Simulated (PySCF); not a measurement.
# PbO (SMILES [O][Pb]): MP2/cc-pVDZ-PP (core potential)

Aim: the vertical singlet–triplet gap of PbO at MP2/cc-pVDZ-PP (core potential), from 2 runs. Input form: a Python script.

Program for the calculation: PySCF 2.14.0.

9 further runs of the same task are left out: 5 for a known fault of the program, 2 that didn't finish, 2 set aside as unsound or not needed.

### Step 1. Starting point

The species is PbO (2 atoms), meant as a singlet with charge 0. SMILES: `[O][Pb]`. Geometry: the measured bond length.

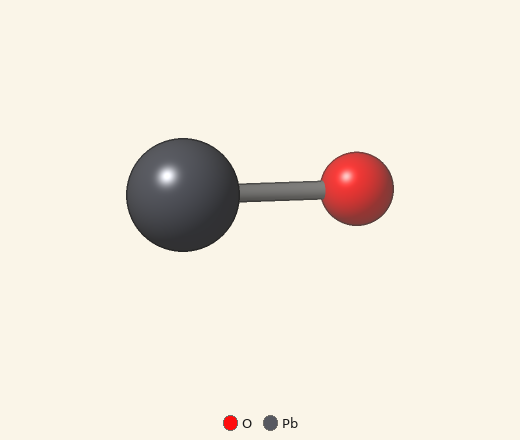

Viewed from a chosen angle; oxygen red, lead dark grey.

### Step 2. Energy and gradient at MP2/cc-pVDZ-PP (core potential)

The input, calc.py:

```python
from pyscf import gto, scf, mp

mol = gto.M(
    atom='''
O    0.000000   0.000000   0.000000
Pb   0.000000   0.000000   1.921813
''',
    max_memory=1860,
    basis={'default': 'cc-pvdz-pp', 'O': 'cc-pvdz'},
    ecp={'Pb': 'cc-pvdz-pp'},
    spin=0,
    verbose=3,
)

mf = scf.RHF(mol)
mf.kernel()

pt = mp.MP2(mf, frozen=5).run()
e_tot = pt.e_tot
print('E(%s) = %.9f' % ('MP2', e_tot))
grad = pt.nuc_grad_method().kernel()
```

On the command line:

```sh
OMP_NUM_THREADS=1 python calc.py
```

The program printed:

```text
converged SCF energy = -266.634222386448
E(RMP2) = -266.956067238873  E_corr = -0.321844852425395
E(SCS-RMP2) = -266.940016330374  E_corr = -0.305793943926104
E(MP2) = -266.956067239
--------------- RMP2 gradients ---------------
         x                y                z
0 O     0.0000000000    -0.0000000000     0.0342893057
1 Pb    -0.0000000000     0.0000000000    -0.0342893057
----------------------------------------------
```

Run time: 1.6 s. Hardware: 1 thread of Arm Neoverse V2, shared host; peak memory 0.15 GiB.

### Step 3. The triplet, same level

The input, calc.py:

```python
import pyscf.grad
from pyscf import gto, mp

mol = gto.M(
    atom='''
O      0.000000     0.000000     0.000000
Pb     0.000000     0.000000     1.921813
''',
    ecp={'Pb': 'cc-pvdz-pp'},
    basis={'default': 'cc-pvdz-pp', 'O': 'cc-pvdz'},
    spin=2,
    max_memory=1860,
    verbose=3,
)

mf = mol.UHF()
mf.kernel()
if not mf.converged:
    mf = mf.newton().run(mf.mo_coeff, mf.mo_occ)

pt = mp.MP2(mf, frozen=5).run()
etot = pt.e_tot
print('E = %.10f Eh' % etot)
grad = pt.Gradients().kernel()
```

On the command line:

```sh
OMP_NUM_THREADS=1 python calc.py
```

The program printed:

```text
WARN: HOMO -0.702347007112656 >= LUMO -0.959310305739635

converged SCF energy = -266.623564867241  <S^2> = 2.0181167  2S+1 = 3.0120536
E(UMP2) = -266.83541676343  E_corr = -0.211851896189332
E(SCS-UMP2) = -266.829088222023  E_corr = -0.205523354781935
E = -266.8354167634 Eh
--------------- UMP2 gradients ---------------
         x                y                z
0 O     0.0000000000    -0.0000000000     0.1245137811
1 Pb    -0.0000000000     0.0000000000    -0.1245137811
----------------------------------------------
```

Wall time 1.7 s (1 thread of Arm Neoverse V2, shared host); peak memory 0.16 GiB.

### Step 4. Outcome

Level: MP2/cc-pVDZ-PP (core potential), 5 core orbitals frozen.

| quantity | value |
| --- | --- |
| singlet: total energy | -266.95607 Eh |
| singlet: dipole moment (Hartree–Fock density) | 5.51 D |
| singlet: HOMO energy (Hartree–Fock orbitals) | -9.80 eV |
| singlet: LUMO energy (Hartree–Fock orbitals) | 0.62 eV |
| singlet: HOMO–LUMO gap (Hartree–Fock orbitals) | 10.42 eV |
| singlet: correlation energy (5 core orbitals frozen) | -321.8 mEh |
| singlet: largest force on an atom | 1.763 eV/Å |
| triplet: total energy | -266.83542 Eh |
| triplet: dipole moment (Hartree–Fock density) | 2.24 D |
| triplet: HOMO energy (Hartree–Fock orbitals) (highest over α and β) | -6.64 eV |
| triplet: LUMO energy (Hartree–Fock orbitals) (lowest over α and β) | 0.26 eV |
| triplet: correlation energy (5 core orbitals frozen) | -211.9 mEh |
| triplet: ⟨S²⟩ of the reference determinant | 2.018 |
| triplet: largest force on an atom | 6.403 eV/Å |
| vertical energy of the triplet above the singlet | 3.283 eV |

**Reading.** At this shape the triplet lies 3.28 eV (76 kcal/mol) above the singlet. The largest force (singlet) is 1.76 eV/Å: the shape isn't a stationary point for this species at this level.
